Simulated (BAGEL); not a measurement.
# C3H2FP (SMILES C#C/P=C/F) at HF/3-21G (density fitting with qzvpp-jkfit)

Aim: the vertical ionisation energy of C3H2FP at HF/3-21G (density fitting with qzvpp-jkfit), from 2 runs. 

The results are computed with BAGEL 1.2.2.

**1. The molecule**

C3H2FP has 7 atoms, charge 0, and is taken as a singlet. As SMILES, `C#C/P=C/F`. The shape is that of a GFN2-xTB optimisation.

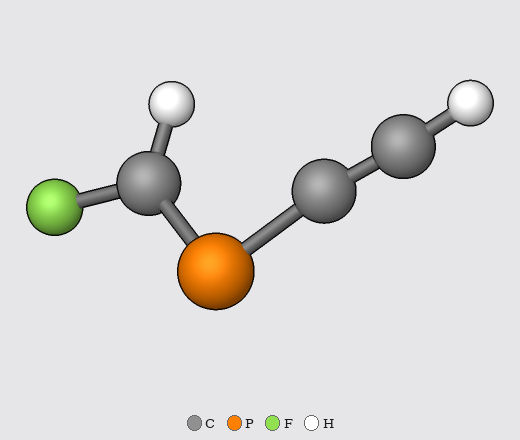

The structure, seen from a chosen angle (carbon grey, phosphorus orange, fluorine green, hydrogen white).

**2. A single-point energy at HF/3-21G (density fitting with qzvpp-jkfit)**

Input file hf.json:

```json
{ "bagel": [

{
  "title": "molecule",
  "basis": "3-21g",
  "df_basis": "qzvpp-jkfit",
  "angstrom": true,
  "geometry": [
    { "atom": "C", "xyz": [   -0.552840,   -0.761310,    1.885200 ] },
    { "atom": "C", "xyz": [   -0.526140,   -0.029430,    0.930460 ] },
    { "atom": "P", "xyz": [   -0.664840,    1.162450,   -0.354740 ] },
    { "atom": "C", "xyz": [    0.467130,    0.466980,   -1.378570 ] },
    { "atom": "F", "xyz": [    0.754050,    1.029600,   -2.564440 ] },
    { "atom": "H", "xyz": [   -0.523740,   -1.436650,    2.690400 ] },
    { "atom": "H", "xyz": [    1.046380,   -0.431640,   -1.208310 ] }
  ]
},
{
  "title": "hf"
},
{
  "title": "print",
  "file": "orbitals.molden",
  "orbitals": true
}

]}
```

Run with:

```sh
BAGEL_NUM_THREADS=1 BAGEL hf.json > hf.out
```

Output:

```text
* using 1 threads per process

  ===============================================================
  ===============================================================

  *** Geometry ***

  { "atom" : "C", "xyz" : [     -1.044716,     -1.438667,      3.562512 ] },
  { "atom" : "C", "xyz" : [     -0.994261,     -0.055615,      1.758315 ] },
  { "atom" : "P", "xyz" : [     -1.256366,      2.196712,     -0.670361 ] },
  { "atom" : "C", "xyz" : [      0.882748,      0.882464,     -2.605120 ] },
  { "atom" : "F", "xyz" : [      1.424948,      1.945662,     -4.846089 ] },
  { "atom" : "H", "xyz" : [     -0.989725,     -2.714875,      5.084119 ] },
  { "atom" : "H", "xyz" : [      1.977372,     -0.815681,     -2.283375 ] },

  Number of auxiliary basis functions:      466

  Since a DF basis is specified, we compute 2- and 3-index integrals:
    o Being stored without compression. Storage requirement is 0.010 GB

  Number of basis functions:       53
  Number of electrons      :       44

    * METHOD: MOLECULE                             0.15

  *** RHF ***

  === Nuclear Repulsion ===
   180.2801370977

      * DIIS with orbital gradients will be used.

  === RHF iteration (3-21g) ===
      0       -551.80411171          0.01942528           0.04
      1       -551.88341844          0.01117691           0.04
      2       -551.90807177          0.00200925           0.04
      3       -551.90958664          0.00065682           0.04
      4       -551.90970780          0.00018654           0.04
      5       -551.90972087          0.00007860           0.03
      6       -551.90972292          0.00003052           0.04
      7       -551.90972336          0.00000897           0.04
      8       -551.90972338          0.00000419           0.04
      9       -551.90972339          0.00000126           0.04
     10       -551.90972339          0.00000071           0.04
     11       -551.90972339          0.00000036           0.04
     12       -551.90972339          0.00000022           0.04
     13       -551.90972339          0.00000010           0.04
     14       -551.90972339          0.00000004           0.04
     15       -551.90972339          0.00000002           0.04
     16       -551.90972339          0.00000001           0.03
    * SCF iteration converged.

    * Permanent dipole moment:
           (   -0.245510,     0.773511,    -0.560441) a.u.

    * METHOD: HF                                   0.73

    * METHOD: PRINT                                0.01

  ===============================================================
```

Wall time 1.1 s (1 thread of Arm Neoverse V2, shared host); peak memory 0.082 GiB.

**3. The doublet cation, same level**

Input file hf.json:

```json
{ "bagel" : [

{
  "title" : "molecule",
  "basis" : "3-21g",
  "df_basis" : "qzvpp-jkfit",
  "angstrom" : true,
  "geometry" : [
    { "atom" : "C", "xyz" : [   -0.552840,   -0.761310,    1.885200 ] },
    { "atom" : "C", "xyz" : [   -0.526140,   -0.029430,    0.930460 ] },
    { "atom" : "P", "xyz" : [   -0.664840,    1.162450,   -0.354740 ] },
    { "atom" : "C", "xyz" : [    0.467130,    0.466980,   -1.378570 ] },
    { "atom" : "F", "xyz" : [    0.754050,    1.029600,   -2.564440 ] },
    { "atom" : "H", "xyz" : [   -0.523740,   -1.436650,    2.690400 ] },
    { "atom" : "H", "xyz" : [    1.046380,   -0.431640,   -1.208310 ] }
  ]
},
{ "title" : "uhf", "charge" : 1, "nopen" : 1 },
{ "title" : "print", "file" : "orbitals.molden", "orbitals" : true }

]}
```

Run with:

```sh
BAGEL_NUM_THREADS=1 BAGEL hf.json > hf.out
```

Output:

```text
* using 1 threads per process

  ===============================================================
  ===============================================================

  *** Geometry ***

  { "atom" : "C", "xyz" : [     -1.044716,     -1.438667,      3.562512 ] },
  { "atom" : "C", "xyz" : [     -0.994261,     -0.055615,      1.758315 ] },
  { "atom" : "P", "xyz" : [     -1.256366,      2.196712,     -0.670361 ] },
  { "atom" : "C", "xyz" : [      0.882748,      0.882464,     -2.605120 ] },
  { "atom" : "F", "xyz" : [      1.424948,      1.945662,     -4.846089 ] },
  { "atom" : "H", "xyz" : [     -0.989725,     -2.714875,      5.084119 ] },
  { "atom" : "H", "xyz" : [      1.977372,     -0.815681,     -2.283375 ] },

  Number of auxiliary basis functions:      466

  Since a DF basis is specified, we compute 2- and 3-index integrals:
    o Being stored without compression. Storage requirement is 0.010 GB

  Number of basis functions:       53
  Number of electrons      :       44

    * METHOD: MOLECULE                             0.15

  *** Open-shell HF ***

  === Nuclear Repulsion ===
   180.2801370977

      * DIIS with orbital gradients will be used.

  === UHF iteration (3-21g) ===
      0       -551.44766231          0.04302847           0.07
      1       -551.54662631          0.02948253           0.07
      2       -551.57418750          0.02022328           0.08
      3       -551.59441170          0.00173027           0.08
      4       -551.59525928          0.00103157           0.08
      5       -551.59570856          0.00042605           0.08
      6       -551.59600046          0.00030084           0.08
      7       -551.59622845          0.00021034           0.08
      8       -551.59643449          0.00011932           0.08
      9       -551.59656209          0.00007615           0.07
[... 20 lines of this table left out ...]
     30       -551.59691151          0.00000003           0.08
     31       -551.59691151          0.00000002           0.07
     32       -551.59691151          0.00000001           0.07
     33       -551.59691151          0.00000000           0.08
    * SCF iteration converged.

    * S^2 (UHF) is 0.8711

    * Permanent dipole moment:
           (   -0.018188,     0.932695,    -1.134851) a.u.

    * METHOD: UHF                                  2.64

    * METHOD: PRINT                                0.00

  ===============================================================
```

It took 3 s on 1 thread of Arm Neoverse V2, shared host; peak memory 0.083 GiB.

**4. Summary of results**

Level: HF/3-21G (density fitting with qzvpp-jkfit).

| quantity | value |
| --- | --- |
| singlet C3H2FP: total energy | -551.90972 Eh |
| singlet C3H2FP: dipole moment | 2.51 D |
| singlet C3H2FP: HOMO energy | -9.29 eV |
| singlet C3H2FP: LUMO energy | 1.58 eV |
| singlet C3H2FP: HOMO–LUMO gap | 10.87 eV |
| doublet cation: total energy | -551.59691 Eh |
| doublet cation: ⟨S²⟩ | 0.871 |
| vertical ionisation energy (to the doublet cation) | 8.512 eV |

The vertical ionisation energy comes to 8.51 eV (821 kJ/mol). −ε(HOMO) before ionisation, 9.29 eV, is 0.78 eV above this ionisation energy. ⟨S²⟩ (doublet cation) is 0.87 where a pure doublet has 0.75: the reference is spin-contaminated.
